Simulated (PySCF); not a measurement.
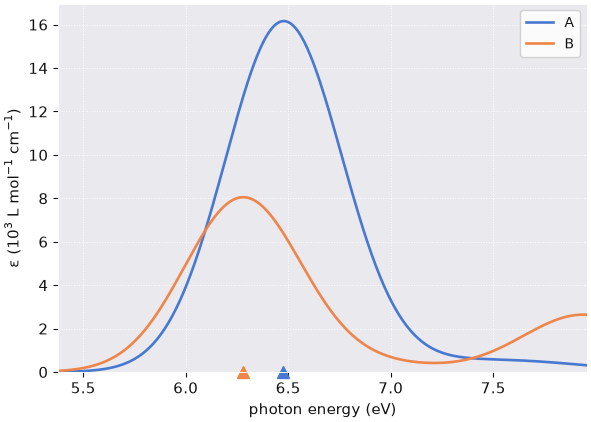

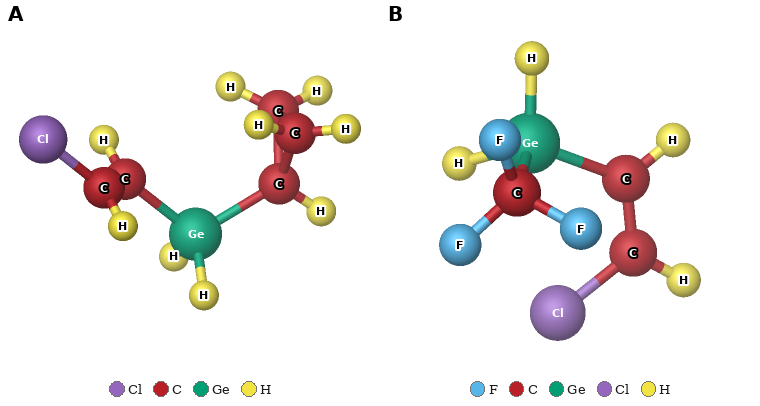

Related molecules: A is C₅H₉ClGe, SMILES Cl/C=[CH]/[GeH2][CH]1CC1, singlet; B is C₃H₄ClF₃Ge, SMILES F[C](F)(F)[GeH2]/[CH]=C\Cl, singlet. Vertical TDDFT absorption, CAM-B3LYP/def2-SVPD in PySCF 2.14.0, at a GFN2-xTB geometry (no frequency check); Gaussians of 1/e half-width 0.40 eV, triangles mark S1, and the range ends where the computed states of one molecule run out.

How does the lowest singlet move?

Answer. A: 6.48 eV (f = 0.396, mainly HOMO → LUMO (94 %)); B: 6.28 eV (f = 0.198, mainly HOMO → LUMO (96 %)). From A to B it shifts 0.20 eV to the red.

And the brightest state of each within the range drawn?

Answer. A: S1 at 6.48 eV, f = 0.40; B: S1 at 6.28 eV, f = 0.20.

Caveats, for all or some of the runs: core orbitals are frozen in the response; one conformer of a flexible molecule; the tight-binding geometry is rougher than a DFT one and adds to the error.

Of two timed runs behind this (TDDFT CAM-B3LYP/def2-SVPD; inputs of 12 to 16 atoms), the shorter took 93 s of wall time and the longer 2 min, on one thread of Arm Neoverse N1 or Arm Neoverse V2. The hosts were shared, so the times are rough.
